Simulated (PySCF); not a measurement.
# C2H5NO (Acetaldoxime): levels of theory compared

Wanted: a comparison of 6 runs (HF/STO-3G, HF/3-21G, B3LYP/6-31G*, B2PLYP/def2-SVP, wB97M-V/def2-SVP, SCS-MP2/def2-SVP) of C2H5NO (Acetaldoxime). Input form: a Python script.

Program for the calculation: PySCF 2.14.0.

1 further run of the same task is left out (set aside as unsound or not needed).

**1. The molecule**

C2H5NO: 9 atoms, total charge 0, spin state singlet. SMILES: `CC=NO`. The C1–H6 distance was set to 1.635 Å, away from the relaxed value. At this shape a bond of the SMILES string is far longer than usual.

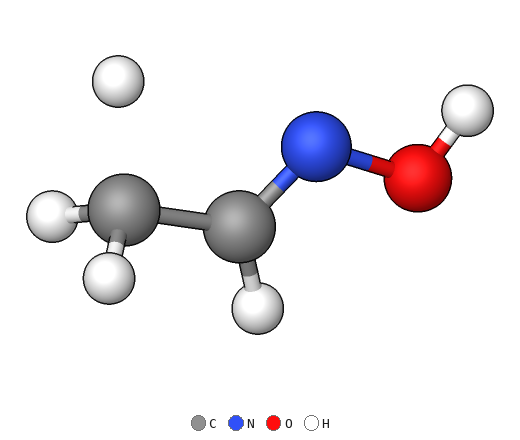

Viewed from a chosen angle; carbon grey, nitrogen blue, oxygen red, hydrogen white.

**2. A single-point energy at HF/STO-3G (run 1)**

Input file input.py:

```python
from pyscf import gto, scf

system = gto.M(
    atom='''
C     -1.312093     0.278007     0.367237
C     -0.471743    -0.529423    -0.551503
N      0.789067    -0.432543    -0.508823
O      1.400087    -1.259653    -1.437463
H     -1.932513    -0.370443     0.992977
H     -0.373670     1.207730     1.329990
H     -1.991993     0.922567    -0.197753
H     -0.944563    -1.208023    -1.265093
H      2.334907    -1.087543    -1.296943
''',
    basis='sto-3g',
    charge=0,
    max_memory=1860,
    verbose=3,
    spin=0,
)

mf = scf.RHF(system)
mf.conv_tol = 1e-10
mf.kernel()
if not mf.converged:
    mf = mf.newton().run(mf.mo_coeff, mf.mo_occ)

energy = mf.e_tot
print('Final energy', energy)
```

Launch:

```
$ OMP_NUM_THREADS=1 python input.py
```

What it wrote:

```text
converged SCF energy = -205.11237394931
Final energy -205.1123739493098
```

It took 0.64 s on 1 thread of Arm Neoverse V1, shared host; peak memory 0.099 GiB.

**3. The energy at HF/3-21G (run 2)**

Input file run.py:

```python
from pyscf import gto, scf

molecule = gto.M(
    atom='''
C     -1.312093     0.278007     0.367237
C     -0.471743    -0.529423    -0.551503
N      0.789067    -0.432543    -0.508823
O      1.400087    -1.259653    -1.437463
H     -1.932513    -0.370443     0.992977
H     -0.373670     1.207730     1.329990
H     -1.991993     0.922567    -0.197753
H     -0.944563    -1.208023    -1.265093
H      2.334907    -1.087543    -1.296943
''',
    max_memory=1860,
    spin=0,
    basis='3-21g',
    verbose=3,
)

calc0 = scf.RHF(molecule)
calc0.conv_tol = 1e-10
calc0.kernel()
if not calc0.converged:
    calc0 = calc0.newton().run(calc0.mo_coeff, calc0.mo_occ)

etot = calc0.e_tot
print('Final energy', etot)
```

Launch:

```
$ OMP_NUM_THREADS=1 python run.py
```

What it wrote:

```text
converged SCF energy = -206.634246755581
Final energy -206.63424675558144
```

Wall time 0.7 s (1 thread of Arm Neoverse V1, shared host); peak memory 0.1 GiB.

Runs 3 to 5 aren't shown in full; the table further down has their settings and results.

**4. A single-point energy at SCS-MP2/def2-SVP (run 6)**

Input file input.py:

```python
from pyscf import gto, mp

molecule = gto.Mole()
molecule.atom = [
    ('C', (-1.312093, 0.278007, 0.367237)),
    ('C', (-0.471743, -0.529423, -0.551503)),
    ('N', (0.789067, -0.432543, -0.508823)),
    ('O', (1.400087, -1.259653, -1.437463)),
    ('H', (-1.932513, -0.370443, 0.992977)),
    ('H', (-0.373670, 1.207730, 1.329990)),
    ('H', (-1.991993, 0.922567, -0.197753)),
    ('H', (-0.944563, -1.208023, -1.265093)),
    ('H', (2.334907, -1.087543, -1.296943)),
]
molecule.basis = 'def2-svp'
molecule.verbose = 3
molecule.max_memory = 1860
molecule.charge = 0
molecule.spin = 0
molecule.build()

myscf = molecule.RHF()
myscf.conv_tol = 1e-10
myscf.kernel()
if not myscf.converged:
    myscf = myscf.newton().run(myscf.mo_coeff, myscf.mo_occ)

pt = mp.MP2(myscf, frozen=4).run()
energy = myscf.e_tot + 1.2 * pt.e_corr_os + pt.e_corr_ss / 3
print(f'total energy: {energy:.8f} hartree')
```

Launch:

```
$ OMP_NUM_THREADS=1 python input.py
```

What it wrote:

```text
converged SCF energy = -207.642592623389
E(RMP2) = -208.277562329156  E_corr = -0.634969705767074
E(SCS-RMP2) = -208.269928571341  E_corr = -0.627335947951792
total energy: -208.26992857 hartree
```

Wall time 1.7 s (1 thread of Arm Neoverse V1, shared host); peak memory 0.18 GiB.

**5. Overview of the runs**

| run | level | integration grid | frozen core orbitals | energy (Eh) | dipole moment (D) of the reference | HOMO energy (eV) | LUMO energy (eV) | wall time |
| --- | --- | --- | --- | --- | --- | --- | --- | --- |
| 1 | HF/STO-3G | – | – | -205.112374 | 0.35 | -8.47 | 8.21 | 0.64 s |
| 2 | HF/3-21G | – | – | -206.634247 | 0.76 | -10.36 | 4.43 | 0.7 s |
| 3 | B3LYP/6-31G* (spherical functions) | 5 | – | -209.050629 | 0.56 | -6.81 | -0.04 | 14 s |
| 4 | B2PLYP/def2-SVP | 5 | 4 | -208.686015 | 0.69 | -8.50 | 1.32 | 17 s |
| 5 | wB97M-V/def2-SVP | 5 | – | -208.808953 | 0.52 | -9.55 | 2.01 | 97 s |
| 6 | SCS-MP2/def2-SVP | – | 4 | -208.269929 | 0.96 | -10.60 | 3.63 | 1.7 s |

**6. Summary of results**

```
                                          quantity          value
                               run 6: total energy  -208.26993 Eh
       run 6: dipole moment (Hartree–Fock density)         0.96 D
        run 6: HOMO energy (Hartree–Fock orbitals)      -10.60 eV
        run 6: LUMO energy (Hartree–Fock orbitals)        3.63 eV
      run 6: HOMO–LUMO gap (Hartree–Fock orbitals)       14.23 eV
run 6: correlation energy (4 core orbitals frozen)     -627.3 mEh
```

Over runs 1, 2, 3, 4, 5 the dipole moment (its size) runs from 0.35 D (HF/STO-3G) to 0.76 D (HF/3-21G). Over runs 1, 2, 3, 4, 5 the HOMO–LUMO gap runs from 6.77 eV (B3LYP/6-31G*) to 16.68 eV (HF/STO-3G). The two ends differ in method and basis. Totals of different functionals can't be ranked against each other. In run 1 the basis is minimal, so the values are rough. All runs together took 2.2 min, the longest 97 s.
